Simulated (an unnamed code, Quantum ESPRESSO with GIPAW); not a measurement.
# From a model of Al₆Si₄H₄O₁₉ glass to its ²⁷Al spectrum

Hydrous aluminosilicate glass of composition Al₆Si₄H₄O₁₉, as a cell of 33 atoms that classical molecular dynamics quenched from the melt and PBE-D3(BJ) relaxed. Before the relaxation alkali ions were replaced by H on the nearest anion. GIPAW shieldings (PBE, Quantum ESPRESSO) of its 6 Al atoms became shifts by a line fitted to 7 measured values of crystals (zero: Al³⁺ in water), with a scatter of 4.0 ppm, and field gradients by the unnamed code gave the quadrupolar shapes. The spectrum is drawn for fast spinning at 18.8 T, each atom's line broadened by 5 ppm. The legend counts the atoms of each kind, where the number in square brackets is that of bonded anions.

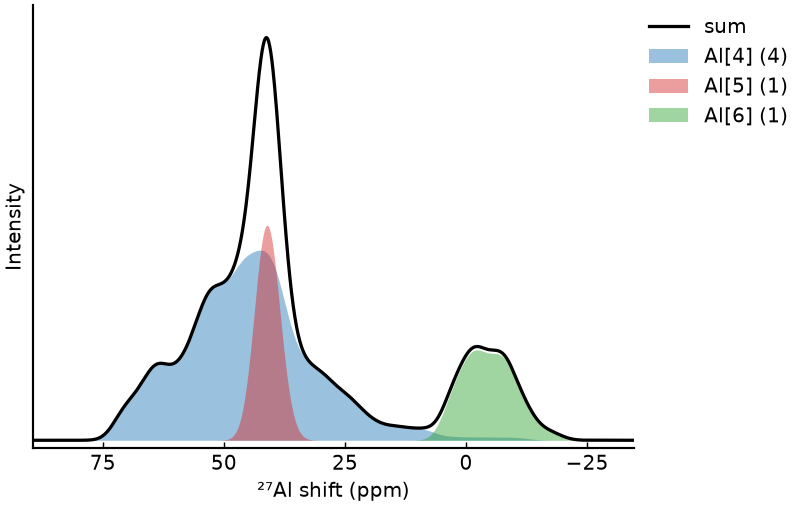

On average the isotropic shift is 64.7 ppm for Al[4], 44.0 ppm for Al[5] (one atom) and 5.7 ppm for Al[6] (one atom). No two atoms of a glass have quite the same surroundings, which spreads their shifts into a band. Its humps here come from there being just 6 atoms. At 18.8 T the second-order quadrupolar effect moves the lines to the right of these isotropic shifts, by 16 ppm on average, and gives them a tail; both fall with the square of the field. Real glasses cool far more slowly; the model shows how kinds of atom differ, and its counts of them shouldn't be taken over.

Values given without a source come from calculations.

Wall times in the study that this comes from, which may hold more runs than are used here (Al6Si4H4O19, 33 atoms, k-mesh 2×2×2), on shared hosts:

| program | run | level | cutoff | hardware | wall time |
| --- | --- | --- | --- | --- | --- |
| unnamed code | cell relaxation | PBE-D3(BJ) | 420 eV | 4 threads of Arm Neoverse V1 | 2 min |
| unnamed code | SCF and fields at the nuclei | PBE | 420 eV | 4 threads of Arm Neoverse V1 | 11 s |

Each time is that of one step. Some steps read the files of earlier runs, which need not all be listed here.

[This study's Quantum ESPRESSO runs used a patched development version (8.0dev).]
